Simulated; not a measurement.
AlNH3Cl: molecular dynamics (part 1 of 4)

- system: AlNH3Cl
- method: RKS B3LYP/def2-SVP

It belongs to a series of runs on one base structure; here: dynamics from the highest image of the converged band. Figures and captions count atoms from 1; the log counts them from 0 in places.

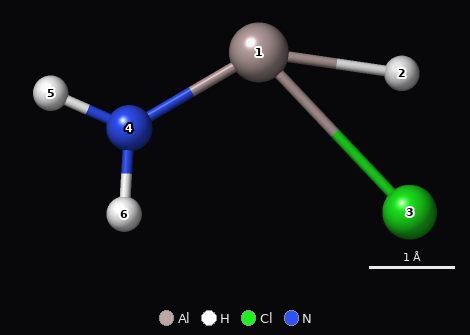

The starting structure (ball-and-stick view, seen on its broad side; atoms are numbered from 1 in the order of the input). Sticks mark near contacts.

**The input**
```yaml
crystal:
  periodic: [false, false, false]
  atoms:
    - { symbol: Al, position_ang: [-0.514821, -0.309483, 0.667523] }
    - { symbol: H, position_ang: [1.07638, -0.164983, 1.267392] }
    - { symbol: Cl, position_ang: [1.863989, 0.421918, -0.050686] }
    - { symbol: "N", position_ang: [-1.473348, -0.042167, -0.805322] }
    - { symbol: H, position_ang: [-2.469125, -0.221506, -0.906196] }
    - { symbol: H, position_ang: [-1.091177, 0.316222, -1.678513] }
basis:
  gaussian: { orbitals: def2-SVP }
hamiltonian:
  xc: b3lyp
md:
  timestep: 0.5
  n_steps: 200
  ensemble: nve
  temperature: 300.0
  initial_velocities: maxwell_boltzmann
  seed: 6228
```

Launched with:
```bash
dft run input.yaml --threads 1 --pin off --max-ram 2048MiB --backend cpu --events-out ev --progress --plain --runs-dir out
```

**What the program printed**
```
Engine: dft, aarch64-unknown-linux-gnu
Functional definition: B3LYP
  parameter a0 = 0.2
  parameter ax = 0.72
  parameter ac = 0.81
  exchange = (1 - a0 - ax)*slater_x + ax*b88_x + a0*exact_x
  correlation = (1 - ac)*vwn_rpa_c + ac*lyp_c
665 factors; integrals over basis functions are off by at most 3.0e-4 eV
mean field evaluation 1: about -20644.5320 eV, gradient 5.9e1 eV
mean field evaluation 2: about -20614.1621 eV, gradient 1.1e2 eV
mean field evaluation 4: about -20651.5331 eV, gradient 1.1e1 eV
mean field evaluation 8: about -20652.0496 eV, gradient 6.6e-1 eV
mean field evaluation 16: about -20652.0509 eV, gradient 3.2e-5 eV
mean field -20652.05090016 eV, -758.9488721181 hartree, gradient 3.2e-5 eV, S^2 0.000000; 0 other end points of the search recorded, 0 dependent functions left out
the calculation of the forces begins
reference -20652.05112176 eV, -758.9488802615 hartree; 20, 20 occupied and 45, 45 virtual orbitals, 665 factors
md step     0: t =     0.00 fs  T =   300.0 K  F+E_penalty+E_count = -20652.05090016 eV  E_kin = 0.155112 eV  conserved = -20651.89578816 eV  (27 SCF iters)
these checks for a lower state are left out or cut short: starts, cluster_reference, orbital_swaps, neighbouring_geometries, increment
665 factors; integrals over basis functions are off by at most 3.0e-4 eV
mean field -20652.04952433 eV, -758.9488215573 hartree, gradient 8.0e-5 eV, S^2 0.000000; 0 other end points of the search recorded, 0 dependent functions left out
the calculation of the forces begins
reference -20652.04974602 eV, -758.9488297040 hartree; 20, 20 occupied and 45, 45 virtual orbitals, 665 factors
md step     1: t =     0.50 fs  T =   297.4 K  F+E_penalty+E_count = -20652.04952433 eV  E_kin = 0.153752 eV  conserved = -20651.89577234 eV  (27 SCF iters)
[... from here on the SCF iterations and repeated set-up lines of each step are left out, up to the last step ...]
md step     2: t =     1.00 fs  T =   290.0 K  F+E_penalty+E_count = -20652.04566373 eV  E_kin = 0.149940 eV  conserved = -20651.89572355 eV  (28 SCF iters)
md step     3: t =     1.50 fs  T =   279.4 K  F+E_penalty+E_count = -20652.04009592 eV  E_kin = 0.144436 eV  conserved = -20651.89565949 eV  (24 SCF iters)
md step     4: t =     2.00 fs  T =   267.4 K  F+E_penalty+E_count = -20652.03383608 eV  E_kin = 0.138234 eV  conserved = -20651.89560160 eV  (24 SCF iters)
md step     5: t =     2.50 fs  T =   255.8 K  F+E_penalty+E_count = -20652.02780334 eV  E_kin = 0.132238 eV  conserved = -20651.89556538 eV  (24 SCF iters)
md step     6: t =     3.00 fs  T =   245.7 K  F+E_penalty+E_count = -20652.02257709 eV  E_kin = 0.127022 eV  conserved = -20651.89555498 eV  (24 SCF iters)
md step     7: t =     3.50 fs  T =   237.4 K  F+E_penalty+E_count = -20652.01833103 eV  E_kin = 0.122768 eV  conserved = -20651.89556278 eV  (25 SCF iters)
md step     8: t =     4.00 fs  T =   230.9 K  F+E_penalty+E_count = -20652.01494967 eV  E_kin = 0.119375 eV  conserved = -20651.89557424 eV  (25 SCF iters)
md step     9: t =     4.50 fs  T =   225.7 K  F+E_penalty+E_count = -20652.01225634 eV  E_kin = 0.116682 eV  conserved = -20651.89557435 eV  (24 SCF iters)
md step    10: t =     5.00 fs  T =   221.8 K  F+E_penalty+E_count = -20652.01024935 eV  E_kin = 0.114695 eV  conserved = -20651.89555401 eV  (25 SCF iters)
md step    11: t =     5.50 fs  T =   220.0 K  F+E_penalty+E_count = -20652.00924776 eV  E_kin = 0.113734 eV  conserved = -20651.89551347 eV  (25 SCF iters)
md step    12: t =     6.00 fs  T =   221.3 K  F+E_penalty+E_count = -20652.00988577 eV  E_kin = 0.114422 eV  conserved = -20651.89546343 eV  (24 SCF iters)
md step    13: t =     6.50 fs  T =   227.3 K  F+E_penalty+E_count = -20652.01294376 eV  E_kin = 0.117522 eV  conserved = -20651.89542169 eV  (25 SCF iters)
md step    14: t =     7.00 fs  T =   239.2 K  F+E_penalty+E_count = -20652.01907003 eV  E_kin = 0.123664 eV  conserved = -20651.89540593 eV  (25 SCF iters)
md step    15: t =     7.50 fs  T =   257.4 K  F+E_penalty+E_count = -20652.02850772 eV  E_kin = 0.133083 eV  conserved = -20651.89542509 eV  (25 SCF iters)
md step    16: t =     8.00 fs  T =   281.4 K  F+E_penalty+E_count = -20652.04096206 eV  E_kin = 0.145489 eV  conserved = -20651.89547310 eV  (25 SCF iters)
md step    17: t =     8.50 fs  T =   309.8 K  F+E_penalty+E_count = -20652.05569723 eV  E_kin = 0.160167 eV  conserved = -20651.89553035 eV  (30 SCF iters)
md step    18: t =     9.00 fs  T =   340.9 K  F+E_penalty+E_count = -20652.07184162 eV  E_kin = 0.176270 eV  conserved = -20651.89557199 eV  (31 SCF iters)
md step    19: t =     9.50 fs  T =   373.7 K  F+E_penalty+E_count = -20652.08877232 eV  E_kin = 0.193193 eV  conserved = -20651.89557928 eV  (31 SCF iters)
md step    20: t =    10.00 fs  T =   407.8 K  F+E_penalty+E_count = -20652.10640538 eV  E_kin = 0.210858 eV  conserved = -20651.89554780 eV  (28 SCF iters)
md step    21: t =    10.50 fs  T =   444.4 K  F+E_penalty+E_count = -20652.12526551 eV  E_kin = 0.229777 eV  conserved = -20651.89548852 eV  (29 SCF iters)
md step    22: t =    11.00 fs  T =   485.3 K  F+E_penalty+E_count = -20652.14631776 eV  E_kin = 0.250896 eV  conserved = -20651.89542179 eV  (30 SCF iters)
md step    23: t =    11.50 fs  T =   532.4 K  F+E_penalty+E_count = -20652.17065384 eV  E_kin = 0.275286 eV  conserved = -20651.89536737 eV  (29 SCF iters)
md step    24: t =    12.00 fs  T =   587.7 K  F+E_penalty+E_count = -20652.19918548 eV  E_kin = 0.303850 eV  conserved = -20651.89533593 eV  (30 SCF iters)
md step    25: t =    12.50 fs  T =   652.1 K  F+E_penalty+E_count = -20652.23247881 eV  E_kin = 0.337153 eV  conserved = -20651.89532538 eV  (30 SCF iters)
md step    26: t =    13.00 fs  T =   726.2 K  F+E_penalty+E_count = -20652.27078695 eV  E_kin = 0.375463 eV  conserved = -20651.89532354 eV  (29 SCF iters)
md step    27: t =    13.50 fs  T =   810.2 K  F+E_penalty+E_count = -20652.31424269 eV  E_kin = 0.418928 eV  conserved = -20651.89531464 eV  (29 SCF iters)
md step    28: t =    14.00 fs  T =   904.8 K  F+E_penalty+E_count = -20652.36310821 eV  E_kin = 0.467821 eV  conserved = -20651.89528755 eV  (29 SCF iters)
md step    29: t =    14.50 fs  T =  1011.0 K  F+E_penalty+E_count = -20652.41795821 eV  E_kin = 0.522717 eV  conserved = -20651.89524132 eV  (30 SCF iters)
md step    30: t =    15.00 fs  T =  1130.5 K  F+E_penalty+E_count = -20652.47970191 eV  E_kin = 0.584514 eV  conserved = -20651.89518799 eV  (29 SCF iters)
md step    31: t =    15.50 fs  T =  1265.4 K  F+E_penalty+E_count = -20652.54940313 eV  E_kin = 0.654253 eV  conserved = -20651.89515008 eV  (29 SCF iters)
md step    32: t =    16.00 fs  T =  1417.3 K  F+E_penalty+E_count = -20652.62793645 eV  E_kin = 0.732783 eV  conserved = -20651.89515390 eV  (30 SCF iters)
md step    33: t =    16.50 fs  T =  1586.7 K  F+E_penalty+E_count = -20652.71559286 eV  E_kin = 0.820375 eV  conserved = -20651.89521797 eV  (29 SCF iters)
md step    34: t =    17.00 fs  T =  1772.5 K  F+E_penalty+E_count = -20652.81180410 eV  E_kin = 0.916457 eV  conserved = -20651.89534719 eV  (29 SCF iters)
md step    35: t =    17.50 fs  T =  1972.0 K  F+E_penalty+E_count = -20652.91509994 eV  E_kin = 1.019579 eV  conserved = -20651.89552051 eV  (29 SCF iters)
md step    36: t =    18.00 fs  T =  2181.0 K  F+E_penalty+E_count = -20653.02335814 eV  E_kin = 1.127643 eV  conserved = -20651.89571529 eV  (28 SCF iters)
md step    37: t =    18.50 fs  T =  2394.9 K  F+E_penalty+E_count = -20653.13417288 eV  E_kin = 1.238264 eV  conserved = -20651.89590896 eV  (28 SCF iters)
md step    38: t =    19.00 fs  T =  2609.3 K  F+E_penalty+E_count = -20653.24519339 eV  E_kin = 1.349103 eV  conserved = -20651.89609062 eV  (28 SCF iters)
md step    39: t =    19.50 fs  T =  2819.9 K  F+E_penalty+E_count = -20653.35427862 eV  E_kin = 1.458016 eV  conserved = -20651.89626301 eV  (28 SCF iters)
md step    40: t =    20.00 fs  T =  3023.0 K  F+E_penalty+E_count = -20653.45944765 eV  E_kin = 1.563012 eV  conserved = -20651.89643526 eV  (25 SCF iters)
md step    41: t =    20.50 fs  T =  3214.7 K  F+E_penalty+E_count = -20653.55872867 eV  E_kin = 1.662120 eV  conserved = -20651.89660909 eV  (28 SCF iters)
md step    42: t =    21.00 fs  T =  3391.0 K  F+E_penalty+E_count = -20653.65008189 eV  E_kin = 1.753298 eV  conserved = -20651.89678427 eV  (28 SCF iters)
md step    43: t =    21.50 fs  T =  3548.1 K  F+E_penalty+E_count = -20653.73145222 eV  E_kin = 1.834510 eV  conserved = -20651.89694213 eV  (28 SCF iters)
md step    44: t =    22.00 fs  T =  3682.4 K  F+E_penalty+E_count = -20653.80101062 eV  E_kin = 1.903948 eV  conserved = -20651.89706230 eV  (28 SCF iters)
md step    45: t =    22.50 fs  T =  3791.4 K  F+E_penalty+E_count = -20653.85744784 eV  E_kin = 1.960318 eV  conserved = -20651.89712973 eV  (28 SCF iters)
md step    46: t =    23.00 fs  T =  3874.1 K  F+E_penalty+E_count = -20653.90020753 eV  E_kin = 2.003070 eV  conserved = -20651.89713767 eV  (28 SCF iters)
md step    47: t =    23.50 fs  T =  3931.0 K  F+E_penalty+E_count = -20653.92958429 eV  E_kin = 2.032493 eV  conserved = -20651.89709084 eV  (28 SCF iters)
md step    48: t =    24.00 fs  T =  3964.2 K  F+E_penalty+E_count = -20653.94665048 eV  E_kin = 2.049647 eV  conserved = -20651.89700396 eV  (28 SCF iters)
md step    49: t =    24.50 fs  T =  3976.7 K  F+E_penalty+E_count = -20653.95303006 eV  E_kin = 2.056132 eV  conserved = -20651.89689808 eV  (28 SCF iters)
md step    50: t =    25.00 fs  T =  3972.2 K  F+E_penalty+E_count = -20653.95057816 eV  E_kin = 2.053785 eV  conserved = -20651.89679359 eV  (28 SCF iters)
md step    51: t =    25.50 fs  T =  3954.0 K  F+E_penalty+E_count = -20653.94106610 eV  E_kin = 2.044361 eV  conserved = -20651.89670556 eV  (28 SCF iters)
md step    52: t =    26.00 fs  T =  3924.9 K  F+E_penalty+E_count = -20653.92596500 eV  E_kin = 2.029328 eV  conserved = -20651.89663662 eV  (29 SCF iters)
md step    53: t =    26.50 fs  T =  3887.2 K  F+E_penalty+E_count = -20653.90641106 eV  E_kin = 2.009832 eV  conserved = -20651.89657859 eV  (29 SCF iters)
md step    54: t =    27.00 fs  T =  3842.7 K  F+E_penalty+E_count = -20653.88334400 eV  E_kin = 1.986827 eV  conserved = -20651.89651701 eV  (29 SCF iters)
md step    55: t =    27.50 fs  T =  3793.3 K  F+E_penalty+E_count = -20653.85773328 eV  E_kin = 1.961292 eV  conserved = -20651.89644113 eV  (29 SCF iters)
md step    56: t =    28.00 fs  T =  3741.3 K  F+E_penalty+E_count = -20653.83074609 eV  E_kin = 1.934394 eV  conserved = -20651.89635172 eV  (29 SCF iters)
md step    57: t =    28.50 fs  T =  3689.2 K  F+E_penalty+E_count = -20653.80373837 eV  E_kin = 1.907476 eV  conserved = -20651.89626252 eV  (29 SCF iters)
md step    58: t =    29.00 fs  T =  3639.7 K  F+E_penalty+E_count = -20653.77804856 eV  E_kin = 1.881855 eV  conserved = -20651.89619376 eV  (27 SCF iters)
md step    59: t =    29.50 fs  T =  3594.5 K  F+E_penalty+E_count = -20653.75468549 eV  E_kin = 1.858522 eV  conserved = -20651.89616319 eV  (29 SCF iters)
md step    60: t =    30.00 fs  T =  3554.6 K  F+E_penalty+E_count = -20653.73406151 eV  E_kin = 1.837885 eV  conserved = -20651.89617681 eV  (29 SCF iters)
md step    61: t =    30.50 fs  T =  3519.4 K  F+E_penalty+E_count = -20653.71590445 eV  E_kin = 1.819678 eV  conserved = -20651.89622661 eV  (29 SCF iters)
md step    62: t =    31.00 fs  T =  3487.3 K  F+E_penalty+E_count = -20653.69938313 eV  E_kin = 1.803087 eV  conserved = -20651.89629586 eV  (28 SCF iters)
md step    63: t =    31.50 fs  T =  3456.2 K  F+E_penalty+E_count = -20653.68337583 eV  E_kin = 1.787010 eV  conserved = -20651.89636571 eV  (28 SCF iters)
md step    64: t =    32.00 fs  T =  3424.0 K  F+E_penalty+E_count = -20653.66676757 eV  E_kin = 1.770345 eV  conserved = -20651.89642222 eV  (28 SCF iters)
md step    65: t =    32.50 fs  T =  3388.9 K  F+E_penalty+E_count = -20653.64867530 eV  E_kin = 1.752217 eV  conserved = -20651.89645868 eV  (28 SCF iters)
md step    66: t =    33.00 fs  T =  3350.0 K  F+E_penalty+E_count = -20653.62855261 eV  E_kin = 1.732076 eV  conserved = -20651.89647657 eV  (28 SCF iters)
md step    67: t =    33.50 fs  T =  3306.7 K  F+E_penalty+E_count = -20653.60616134 eV  E_kin = 1.709677 eV  conserved = -20651.89648451 eV  (29 SCF iters)
md step    68: t =    34.00 fs  T =  3258.8 K  F+E_penalty+E_count = -20653.58143021 eV  E_kin = 1.684935 eV  conserved = -20651.89649492 eV  (29 SCF iters)
md step    69: t =    34.50 fs  T =  3206.2 K  F+E_penalty+E_count = -20653.55425110 eV  E_kin = 1.657731 eV  conserved = -20651.89651989 eV  (28 SCF iters)
md step    70: t =    35.00 fs  T =  3148.2 K  F+E_penalty+E_count = -20653.52428849 eV  E_kin = 1.627724 eV  conserved = -20651.89656484 eV  (29 SCF iters)
md step    71: t =    35.50 fs  T =  3083.5 K  F+E_penalty+E_count = -20653.49090030 eV  E_kin = 1.594277 eV  conserved = -20651.89662302 eV  (28 SCF iters)
md step    72: t =    36.00 fs  T =  3010.6 K  F+E_penalty+E_count = -20653.45325099 eV  E_kin = 1.556576 eV  conserved = -20651.89667542 eV  (28 SCF iters)
md step    73: t =    36.50 fs  T =  2928.1 K  F+E_penalty+E_count = -20653.41062143 eV  E_kin = 1.513925 eV  conserved = -20651.89669635 eV  (28 SCF iters)
md step    74: t =    37.00 fs  T =  2835.7 K  F+E_penalty+E_count = -20653.36282759 eV  E_kin = 1.466165 eV  conserved = -20651.89666224 eV  (28 SCF iters)
md step    75: t =    37.50 fs  T =  2734.9 K  F+E_penalty+E_count = -20653.31061113 eV  E_kin = 1.414053 eV  conserved = -20651.89655825 eV  (29 SCF iters)
md step    76: t =    38.00 fs  T =  2629.4 K  F+E_penalty+E_count = -20653.25588843 eV  E_kin = 1.359507 eV  conserved = -20651.89638111 eV  (28 SCF iters)
md step    77: t =    38.50 fs  T =  2525.3 K  F+E_penalty+E_count = -20653.20181685 eV  E_kin = 1.305682 eV  conserved = -20651.89613458 eV  (27 SCF iters)
md step    78: t =    39.00 fs  T =  2430.9 K  F+E_penalty+E_count = -20653.15272022 eV  E_kin = 1.256892 eV  conserved = -20651.89582784 eV  (28 SCF iters)
md step    79: t =    39.50 fs  T =  2356.5 K  F+E_penalty+E_count = -20653.11390240 eV  E_kin = 1.218425 eV  conserved = -20651.89547765 eV  (28 SCF iters)
md step    80: t =    40.00 fs  T =  2313.5 K  F+E_penalty+E_count = -20653.09130988 eV  E_kin = 1.196190 eV  conserved = -20651.89512002 eV  (28 SCF iters)
md step    81: t =    40.50 fs  T =  2313.4 K  F+E_penalty+E_count = -20653.09091408 eV  E_kin = 1.196100 eV  conserved = -20651.89481449 eV  (28 SCF iters)
md step    82: t =    41.00 fs  T =  2365.6 K  F+E_penalty+E_count = -20653.11773567 eV  E_kin = 1.223093 eV  conserved = -20651.89464261 eV  (28 SCF iters)
md step    83: t =    41.50 fs  T =  2475.4 K  F+E_penalty+E_count = -20653.17458525 eV  E_kin = 1.279899 eV  conserved = -20651.89468607 eV  (28 SCF iters)
md step    84: t =    42.00 fs  T =  2641.7 K  F+E_penalty+E_count = -20653.26085379 eV  E_kin = 1.365861 eV  conserved = -20651.89499245 eV  (28 SCF iters)
md step    85: t =    42.50 fs  T =  2855.3 K  F+E_penalty+E_count = -20653.37184070 eV  E_kin = 1.476292 eV  conserved = -20651.89554853 eV  (28 SCF iters)
md step    86: t =    43.00 fs  T =  3099.8 K  F+E_penalty+E_count = -20653.49900517 eV  E_kin = 1.602730 eV  conserved = -20651.89627491 eV  (28 SCF iters)
md step    87: t =    43.50 fs  T =  3354.0 K  F+E_penalty+E_count = -20653.63119270 eV  E_kin = 1.734144 eV  conserved = -20651.89704888 eV  (28 SCF iters)
md step    88: t =    44.00 fs  T =  3595.0 K  F+E_penalty+E_count = -20653.75649486 eV  E_kin = 1.858752 eV  conserved = -20651.89774238 eV  (28 SCF iters)
md step    89: t =    44.50 fs  T =  3802.3 K  F+E_penalty+E_count = -20653.86418199 eV  E_kin = 1.965925 eV  conserved = -20651.89825666 eV  (28 SCF iters)
md step    90: t =    45.00 fs  T =  3960.3 K  F+E_penalty+E_count = -20653.94619504 eV  E_kin = 2.047654 eV  conserved = -20651.89854103 eV  (28 SCF iters)
md step    91: t =    45.50 fs  T =  4060.3 K  F+E_penalty+E_count = -20653.99793812 eV  E_kin = 2.099347 eV  conserved = -20651.89859148 eV  (28 SCF iters)
md step    92: t =    46.00 fs  T =  4100.1 K  F+E_penalty+E_count = -20654.01835908 eV  E_kin = 2.119915 eV  conserved = -20651.89844408 eV  (28 SCF iters)
md step    93: t =    46.50 fs  T =  4083.4 K  F+E_penalty+E_count = -20654.00944521 eV  E_kin = 2.111291 eV  conserved = -20651.89815399 eV  (28 SCF iters)
md step    94: t =    47.00 fs  T =  4018.2 K  F+E_penalty+E_count = -20653.97538433 eV  E_kin = 2.077595 eV  conserved = -20651.89778886 eV  (28 SCF iters)
md step    95: t =    47.50 fs  T =  3914.9 K  F+E_penalty+E_count = -20653.92155357 eV  E_kin = 2.024142 eV  conserved = -20651.89741194 eV  (28 SCF iters)
md step    96: t =    48.00 fs  T =  3784.0 K  F+E_penalty+E_count = -20653.85356850 eV  E_kin = 1.956502 eV  conserved = -20651.89706631 eV  (28 SCF iters)
md step    97: t =    48.50 fs  T =  3635.7 K  F+E_penalty+E_count = -20653.77660237 eV  E_kin = 1.879827 eV  conserved = -20651.89677510 eV  (25 SCF iters)
md step    98: t =    49.00 fs  T =  3478.4 K  F+E_penalty+E_count = -20653.69502528 eV  E_kin = 1.798485 eV  conserved = -20651.89654033 eV  (28 SCF iters)
md step    99: t =    49.50 fs  T =  3318.9 K  F+E_penalty+E_count = -20653.61236352 eV  E_kin = 1.716015 eV  conserved = -20651.89634865 eV  (28 SCF iters)
md step   100: t =    50.00 fs  T =  3162.8 K  F+E_penalty+E_count = -20653.53148495 eV  E_kin = 1.635300 eV  conserved = -20651.89618487 eV  (28 SCF iters)
md step   101: t =    50.50 fs  T =  3014.8 K  F+E_penalty+E_count = -20653.45483239 eV  E_kin = 1.558794 eV  conserved = -20651.89603800 eV  (28 SCF iters)
md step   102: t =    51.00 fs  T =  2879.2 K  F+E_penalty+E_count = -20653.38459066 eV  E_kin = 1.488686 eV  conserved = -20651.89590474 eV  (28 SCF iters)
md step   103: t =    51.50 fs  T =  2759.9 K  F+E_penalty+E_count = -20653.32274746 eV  E_kin = 1.426960 eV  conserved = -20651.89578698 eV  (28 SCF iters)
md step   104: t =    52.00 fs  T =  2660.1 K  F+E_penalty+E_count = -20653.27106387 eV  E_kin = 1.375373 eV  conserved = -20651.89569115 eV  (28 SCF iters)
md step   105: t =    52.50 fs  T =  2582.7 K  F+E_penalty+E_count = -20653.23097643 eV  E_kin = 1.335352 eV  conserved = -20651.89562469 eV  (28 SCF iters)
md step   106: t =    53.00 fs  T =  2529.6 K  F+E_penalty+E_count = -20653.20347590 eV  E_kin = 1.307882 eV  conserved = -20651.89559440 eV  (28 SCF iters)
md step   107: t =    53.50 fs  T =  2501.5 K  F+E_penalty+E_count = -20653.18900083 eV  E_kin = 1.293398 eV  conserved = -20651.89560327 eV  (25 SCF iters)
md step   108: t =    54.00 fs  T =  2498.3 K  F+E_penalty+E_count = -20653.18738731 eV  E_kin = 1.291738 eV  conserved = -20651.89564947 eV  (25 SCF iters)
```

Timing: the B3LYP/def2-SVP dynamics run behind this (6 atoms in its input) took 10 min on one thread of Arm Neoverse N1, with a peak memory of 0.11 GiB. The host was shared with other jobs. The program was a development build.
